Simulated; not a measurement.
**C3H7Ga: density, localisation and related maps**

Input

```
crystal:
  periodic: [false, false, false]
  atoms:
    - {symbol: C, position_ang: [-1.167478, 1.014216, 0.074347]}
    - {symbol: C, position_ang: [-0.886115, -0.398461, 0.449272]}
    - {symbol: C, position_ang: [0.256809, -1.071252, 0.268842]}
    - {symbol: Ga, position_ang: [1.894172, -0.395834, -0.540725]}
    - {symbol: H, position_ang: [-0.309256, 1.497982, -0.392863]}
    - {symbol: H, position_ang: [-2.015251, 1.065004, -0.616837]}
    - {symbol: H, position_ang: [-1.456589, 1.593970, 0.957141]}
    - {symbol: H, position_ang: [-1.725707, -0.913847, 0.921283]}
    - {symbol: H, position_ang: [0.262388, -2.104169, 0.613990]}
    - {symbol: H, position_ang: [2.019845, 1.075398, -1.078503]}
    - {symbol: H, position_ang: [3.127192, -1.363008, -0.655956]}
basis:
  gaussian: {orbitals: def2-TZVPP}
hamiltonian: {xc: pbe0, dispersion: d4}
output: {orbitals: {seedname: orbitals}}
```

Run with:

```sh
dft run in.yaml --threads 4 --pin off --events-out ev --progress --plain --max-ram 10444MiB
```

Geometry: PBE0-D4/def2-TZVP.

All numbers below come from an electronic-structure code, RKS PBE0-D4/def2-TZVPP.

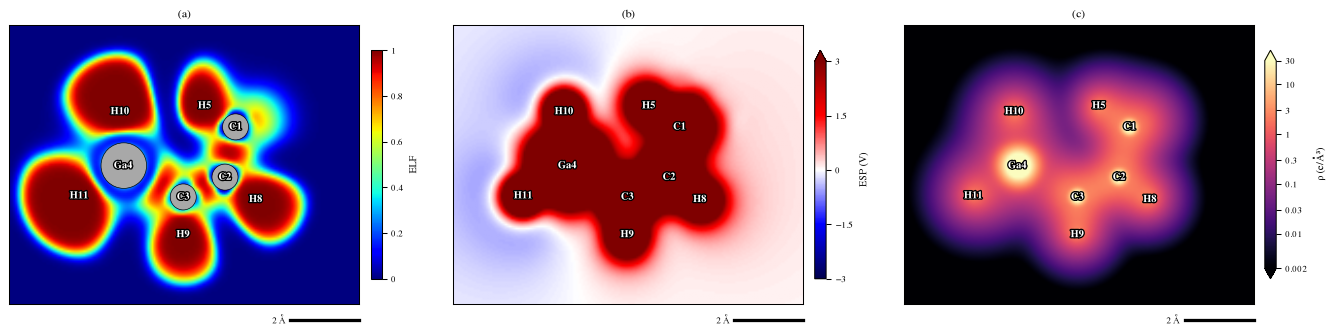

Figure 1. (a) ELF; (b) electrostatic potential; (c) electron density on the plane of atoms C3, Ga4 and H10. Grey discs cover the atomic cores in the ELF map.

Q: Read the bonding off the picture.

A: Atoms in the plane: C, Ga and H. C–C (1.34 Å): ρ is about 2.3 e/Å³ halfway; the ELF peaks at about 0.90 between the atoms (a multiple bond). C–Ga (1.95 Å): ρ is about 0.81 e/Å³ halfway; the ELF peaks at about 0.90 in the valence shell of C, 0.7 Å from its nucleus, and is about 0.50 at the midpoint. C–H (1.09 Å): ρ at the midpoint is about 2 e/Å³; the ELF climbs to about 1 towards the hydrogen, as it does in any bond to H; a covalent bond by its length. C–C (1.49 Å): ρ is about 1.8 e/Å³ halfway; the ELF peaks at about 0.95 between the atoms (a shared electron pair). Ga–H (1.57 Å): the density is about 0.98 e/Å³ at the midpoint; the ELF climbs to about 1 towards the hydrogen. In this plane, outside the dense part of the molecule, the potential is most negative (−0.5 V) near H11.

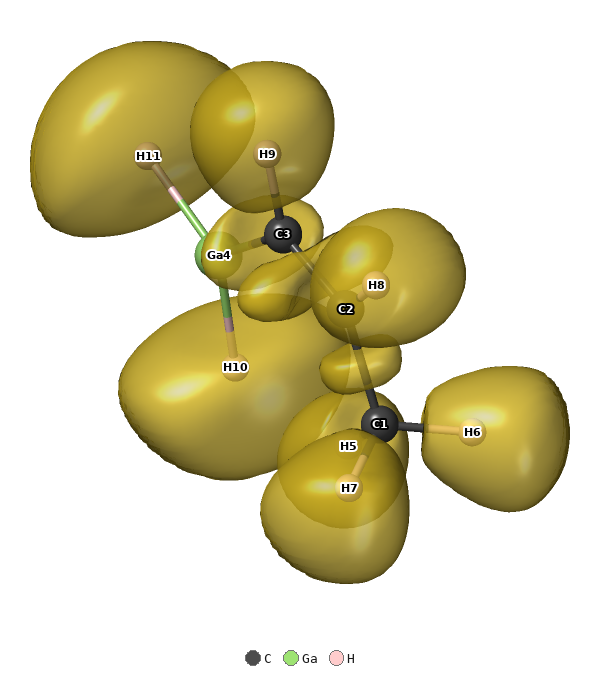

Figure 2. Isosurface of the electron localisation function at 0.8 (yellow), seen at an oblique angle. Core shells and regions of very low density are left out.

Q: Describe the localisation domains.

A: The surface consists of two regions between bonded C–C atoms (shared pairs), seven regions around hydrogen nuclei and one lobe of the valence shell of C pointing towards Ga (polar bonds).

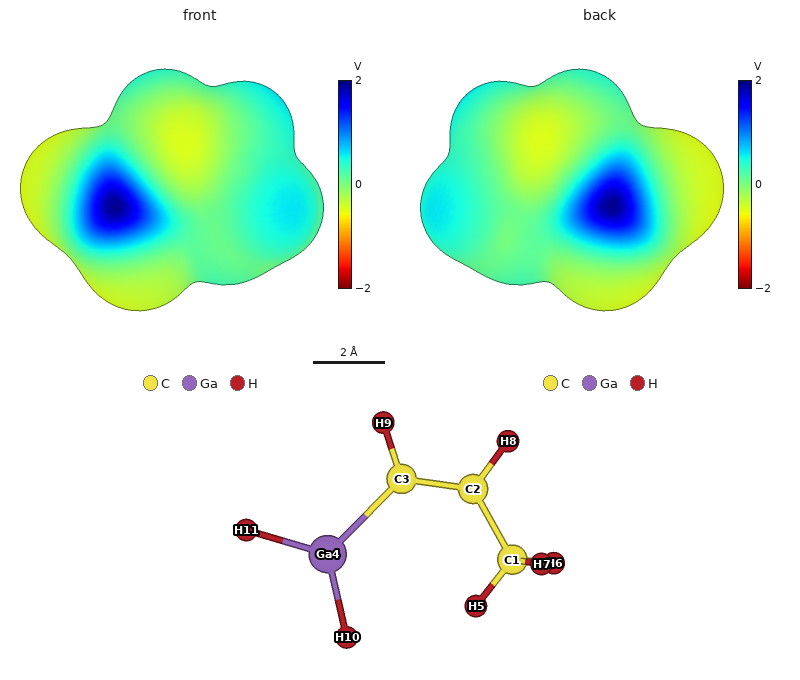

Figure 3. The molecular electrostatic potential painted on the density surface at 0.001 e/bohr³, seen from the front and from behind; red is negative and blue positive. The bare structure is drawn below in the same view.

Q: Which sites attract a positive test charge, and which a negative one?

A: A positive charge is drawn to the negative regions and a negative charge to the positive ones. The most negative region (about −0.5 V) lies over C2, C3, H10 and H11, the most positive (about +1.9 V) over Ga4.

Timing: the PBE0-D4/def2-TZVPP single point behind this (11 atoms in its input) took 1.7 s of wall time on 4 threads of Intel Xeon 6975P-C. The host was shared, so the time is rough. The program was a development build.
